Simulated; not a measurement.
# Honeycomb AsSb monolayer from above and from the side

Honeycomb AsSb monolayer; a = 3.823 Å in the plane. The picture shows the structure after relaxing cell and atoms with PBE with D3(BJ) dispersion.

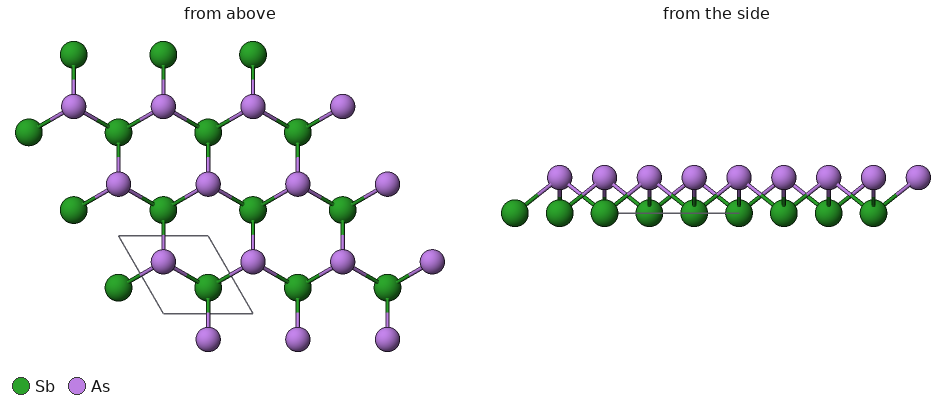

From bottom to top the planes hold Sb, As, and the layer measures 1.52 Å from the lowest to the highest nuclei. Each Sb has three As neighbours, 2.68 Å away. Around each As lie three Sb, 2.68 Å away.

Run time: 45 s on 2 threads of Arm Neoverse V1, shared host (cell relaxation, PBE-D3(BJ), SbAs, 2 atoms, k-mesh 12×12×1, cutoff 420 eV).
